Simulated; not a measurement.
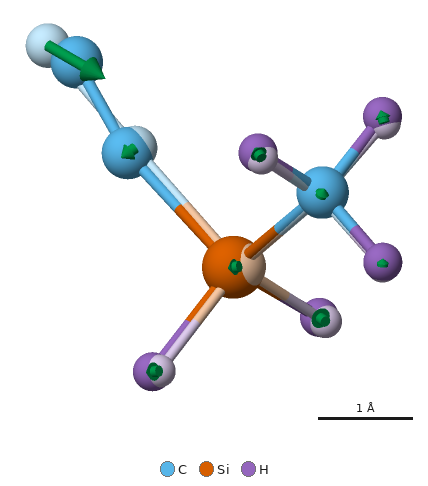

This is a relaxation of C₃H₅Si (multiplicity 2) (coarse preliminary run). The starting structure is drawn faded, the final one solid; green arrows show the displacements, magnified 2 times. The two geometries are superimposed by the best rigid fit.

Style: ball-and-stick. Shown from a free direction.

The start comes from a force field.

All numbers below come from an electronic-structure code, UKS PBE-D4/def2-SVP.

Input
```yaml
crystal:
  periodic: [false, false, false]
  atoms:
    - {symbol: C, position_ang: [3.115200, -1.448700, -0.103300]}
    - {symbol: C, position_ang: [1.818800, -0.492900, -0.187800]}
    - {symbol: Si, position_ang: [0.271000, 0.606600, -0.281600]}
    - {symbol: C, position_ang: [-1.143400, -0.265400, 0.312500]}
    - {symbol: H, position_ang: [0.081900, 1.067200, -1.678900]}
    - {symbol: H, position_ang: [0.500500, 1.838100, 0.562600]}
    - {symbol: H, position_ang: [-2.066700, 0.379600, 0.266000]}
    - {symbol: H, position_ang: [-1.383200, -1.142700, -0.303000]}
    - {symbol: H, position_ang: [-1.105600, -0.588000, 1.396400]}
basis:
  gaussian: {orbitals: def2-SVP}
magnetization: {spin_polarized: true, initial_magnetization: 1}
hamiltonian: {xc: pbe, dispersion: d4}
relax: {f_tol: 0.03, max_steps: 200}
```

Launched with:
```bash
dft run in.yaml --threads 4 --pin off --events-out ev --progress --plain --max-ram 10444MiB
```

Which element moves most?

Answer. Carbon: up to 0.41 Å, against 0.13 Å for hydrogen.

Describe the change and its energy.

Answer. The energy falls by 2.329 eV in 10 accepted moves (11 points after the start). The largest force component goes from 6.7 to 0.012 eV/Å. The line search rejected the trial step at point 10 of the run, counted from 0. The forces were under the threshold at step 7 (counted from 0), but the run went on from there. C1 moves most after the best rigid fit: 0.41 Å. By element the largest moves are C 0.41 Å, H 0.13 Å, Si 0.08 Å. Near-neighbour distances that change, for instance: C1–C2 1.613 → 1.243 Å, Si3–C4 1.765 → 1.883 Å, C2–Si3 1.901 → 1.850 Å, Si3–H5 1.483 → 1.503 Å. Among the angles between lasting bonds that change: C1–C2–Si3 179.0° → 168.0°, Si3–C4–H9 115.9° → 110.6°, H7–C4–H9 103.3° → 108.5°.

The run behind this (9 atoms in its input) took 22 s on 4 threads of AMD EPYC 7B13. The host was shared, and the program was a development build.
